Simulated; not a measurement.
Single-point calculation of SiC

System: SiC (Fm-3m, 2 atoms in the cell).
Method: DFT, HSE06, plane waves, PAW, no spin polarisation (unnamed code).

The structure was built on a prototype by a generator. The run did not end well. The geometry comes from this level: r2SCAN. Figures and captions count atoms from 1; the log counts them from 0 in places.

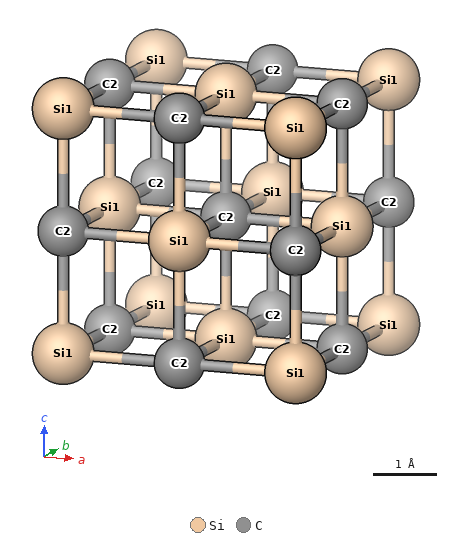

**Figure 1.** The input geometry (ball-and-stick view of the cell 4 times as large as that of the calculation, set on its symmetry axes, seen slightly off an axis; atoms are numbered from 1 in the order of the input). Near neighbours in the crystal (not all of them lie inside the picture): Si has 6 C at 2.01 Å; C has 6 Si at 2.01 Å.

Input file:
```yaml
crystal:
  lattice:
    - [0.0, 2.0138687949, 2.0138687949]
    - [2.0138687949, 0.0, 2.0138687949]
    - [2.0138687949, 2.0138687949, 0.0]
  atoms:
    - { symbol: Si, position: [0.0, 0.0, 0.0] }
    - { symbol: C, position: [0.5, 0.5, 0.5] }
kpoints:
  mp_grid: { grid: [6, 6, 6] }
hamiltonian:
  xc: hse06
scf:
  occupations: { method: fermi_dirac, width: 0.02 }
  n_extra_bands: 4
  max_iter: 1
output:
  forces: true
  stress: true
  eigenvalues: true
```

Machine: 4 threads of an Arm (aarch64) CPU, shared host.

Launch command:
```bash
dft run input.yaml --threads 4 --pin off --max-ram 3686MiB --backend cpu --events-out ev --progress --plain --runs-dir out
```

Output:
```
Warning: output.stress: scf.convergence.dr2_threshold = 1e-7 eV (the SCF's general default) is looser than the 2e-10 eV advised for a printed stress (1e-10 eV for each atom of the cell: 2). What an SCF threshold leaves in a stress goes as its square root, and in the free energy as the threshold itself, and one threshold admits the most on a small cell: of the crystals measured, under no hybrid functional and no lock of the moments, on runs that ended without the residual-converged pass, on stresses that held no estimate of that error, the worst erred by over 100 MPa in a component at 1e-7 eV an atom and by under 5 at 1e-10. Set scf.convergence.dr2_threshold to 2e-10 eV or tighter. The threshold is an SCF's pass mark: one that does not reach it within its budget of iterations ends unconverged, or closes short of it on a stop that the run arms, and scf.convergence.dr2_threshold's page says what that costs each kind of run
Warning: output.stress: scf.exx.energy_threshold = 1e-6 eV is looser than the 2e-8 eV advised for a stress under a hybrid functional (1e-8 eV for each atom of the cell: 2). Every SCF of the exchange loop can meet its threshold on dr2 while the loop round them stops early: no threshold on dr2 bounds what that leaves in the stress. Set scf.exx.energy_threshold to 2e-8 eV or tighter. The threshold is the loop's pass mark: a loop that does not reach it within its budget of cycles ends unconverged, and scf.exx.energy_threshold's page has the law
scf.n_extra_bands = 4 over 4 filled bands (N_el = 8.0): the run solves 8 bands
Engine: dft, aarch64-unknown-linux-gnu
Pseudopotentials: kind: paw
Pseudopotential: Si, paw, valence charge 4, recommended cutoff 420 eV (normal), Si.paw
Pseudopotential: C, paw, valence charge 4, recommended cutoff 420 eV (normal), C.paw
Functional definition: HSE06
  parameter a = 0.25
  parameter omega = 0.11/bohr
  exchange = pbe_x - a*pbe_x_sr(omega) + a*exact_x_sr(omega)
  correlation = pbe_c
Crystal: 2 atoms, lattice volume = 16.335 Å³
Basis set: ecut = 420 eV, 331 PW (Γ), exchange–correlation on 40×40×40 points (8 copies of the dense FFT grid, shifted against one another)
Bands: 8, of which v1, the nominal top of the filled ones, is band 4 counted from 1 (3 counted from 0)
Symmetry: 48 space group operations
Space group: Fm-3m (ITA 225), of the structure as read, at distance tolerance 2.5e-5 Å
k-points: 16 of 216
Non-local potential: Si, projectors of the file, l = 0: 2, l = 1: 2, l = 2: 2
Non-local potential: C, projectors of the file, l = 0: 2, l = 1: 2, l = 2: 1
PAW form: soft (Blöchl's): semilocal exchange-correlation on the pseudo side does not see the compensation charge
PAW frozen core: Si, regenerated for the run's functional, and the local potential with it (the file was generated under x = pbe(κ = 0.804, μ = 0.2195149727645171), c = pbe(β = 0.06672455060314922))
PAW frozen core: C, regenerated for the run's functional, and the local potential with it (the file was generated under x = pbe(κ = 0.804, μ = 0.2195149727645171), c = pbe(β = 0.06672455060314922))
PAW one-centre angular grid: Si, 110 points (default); XC on 64 Gauss nodes
PAW one-centre angular grid: C, 110 points (default); XC on 64 Gauss nodes
Initial density: superposition of atomic densities (neutral atoms: chi_scale 0, normalization atom), corrected by the library's trained network
Initial wavefunctions: pseudopotential atomic-orbital guess
Functional: x = pbe(κ = 0.804, μ = 0.2195149727645171), c = pbe(β = 0.06672455060314922), warm-up for x = pbe(κ = 0.804, μ = 0.2195149727645171) + 0.25 (exact − pbe) at short range (hse, ω = 0.20786987370883472 Å⁻¹), c = pbe(β = 0.06672455060314922); HSE06 as pw.x's `hse` composes it (authors' and Libxc's form: `xc: wpbeh`)
SCF iter   1: F=—  HF=-885.655799 eV  |F-HF|=—  |Δ(HF+E_count)|=         —  Δρ=9.95e-3  dr2=1.81e-2  ethr=1.77e-3  ⟨swp⟩=6.2  Hψ=584  notcnv=0
preconditioner: auto → none  [insulator: Δε(μ)=0.167 eV  Ē_g=15.297 eV  σ=0.020 eV  W_gap=0.96  n_scr=0 (ndim 8)  ℏωp=26.0 eV  f_vac=0.000  D(μ)=0.08/eV (n_scr^D=0)]
Error: did not converge after 1 iterations: dr2 = 1.81e-2 (threshold 1.00e-7), under the density mixer `msr1`, which `scf.mixing.algorithm: auto` chose by the deck's other keys (type `scf.mixing.algorithm: msr1` to keep it); this SCF is the semilocal warm-up of a hybrid solve, ahead of its exchange loop; raise `scf.max_iter`, which need not help a stalled SCF, or adjust the mixing (`scf.mixing`) or, under a smearing, its width (`scf.occupations.width`, in either direction: another width is another result); this SCF holds its density and magnetisation to the symmetry operations that it keeps, and cannot end on a state that breaks one of them: if the state sought breaks one, re-run with `crystal.symmetry.detect: false`, without `crystal.symmetry.time_reversal: true`, on a non-collinear deck whose state breaks time reversal, with `crystal.symmetry.time_reversal: false` beside it (there exact exchange or a DFT+U term alone can polarise the run; a magnetic state wants starting moments), where the deck allows it (that run may end on another state, and need not converge either); this run sums exchange and correlation on more points than the dense box has (`basis.xc_grid`), where a deck that converges on the dense box may not converge: try another level (where the key is left out runs that use forces, runs that use the stress, dielectric runs by a finite field, finite-displacement phonons, runs of phonons.displacement_patterns under a GGA or a meta-GGA, phonons by method: dfpt, dielectric runs by the response, runs on support functions, runs on PAW files under a meta-GGA or a hybrid on one, runs at kind: all_electron or under a hybrid on a GGA, runs under a text's formulas of a gradient, and runs on PAW files that evaluate rPW86 or Becke's exchange or LYP's correlation can take a finer level, which can go by the root key accuracy; a number is taken as typed), or, where it is served, `1`, the dense box, on which forces and the stress change with where the atoms sit on the grid; a lower level also moves a field's Born charges, by the response (dielectric, § Limitations, in the input reference) or by a finite field; under a meta-GGA, try another mixer (`scf.mixing.algorithm: anderson` or `broyden`); mind that the stability of the state on which such a run converges can go unchecked at the default of `scf.lower_state_search`; see `basis.xc_grid`, Limitations — the other mixer that `auto` picks from is left to try (`scf.mixing.algorithm: broyden`); it can need more iterations, either can converge an SCF that the other leaves open, and the two can end on different states; the input reference at `scf.mixing.algorithm` says more, and from which start to try it
```

What the run reported:

| quantity | value |
| --- | --- |
| outcome | not converged |
| space group (tolerance 0.01 Å) | Fm-3m (225) |
| wall time | 0.55 s (CPU time 1.3 s) |
| peak memory | 0.25 GiB |

Diagnosis:

Some settings of this run were drawn to be unusual or wrong. The run did not converge. Its last values are not results. The program warns: the exchange loop's threshold is looser than advised for the stress; the SCF threshold is looser than advised for the printed stress.
